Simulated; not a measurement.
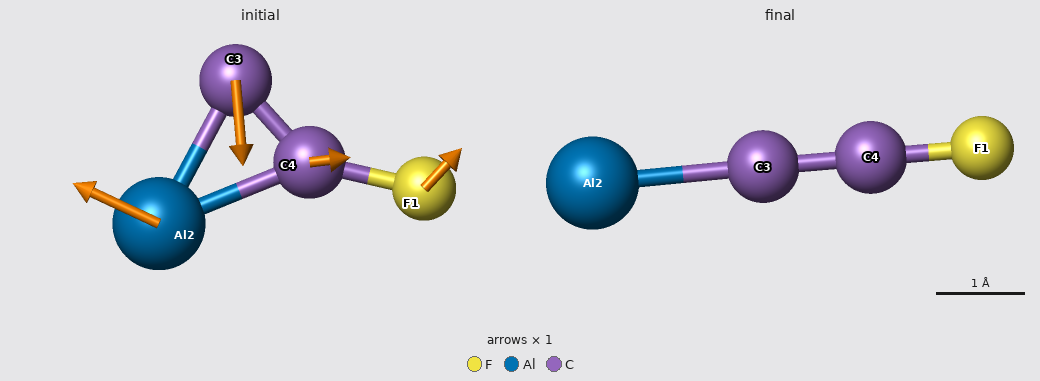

The structure of AlC2F before (left) and after (right) a relaxation, at one scale. The orange arrows give the displacements, at their true length.

A ball-and-stick model, seen face on.



These are results of an electronic-structure code, RKS PBE-D4/def2-SVP, not measurements. Settings: force threshold 0.03 eV/Å; at most 250 steps.

**Summarise the run.**

After 9 geometry steps the energy has fallen by 165.5 kJ/mol. The largest force component goes from 6 to 0.029 eV/Å. The atom that moves furthest after the best rigid fit is Al2 (1.10 Å). By element the largest moves are Al 1.10 Å, C 0.99 Å, F 0.64 Å. Among the contacts that change: Al2–C4 1.868 → 3.209 Å, Al2–C3 1.868 → 1.967 Å, F1–C4 1.350 → 1.280 Å, C3–C4 1.268 → 1.242 Å. Bonds break, among them: Al2–C4 (1.87 → 3.21 Å). Bond angles that change, for instance: Al2–C3–C4 70.2° → 179.3°, F1–C4–C3 145.0° → 180.0°. Cost: 11 s on 2 threads of Intel Xeon Platinum 8259CL @ 2.50GHz (shared host).
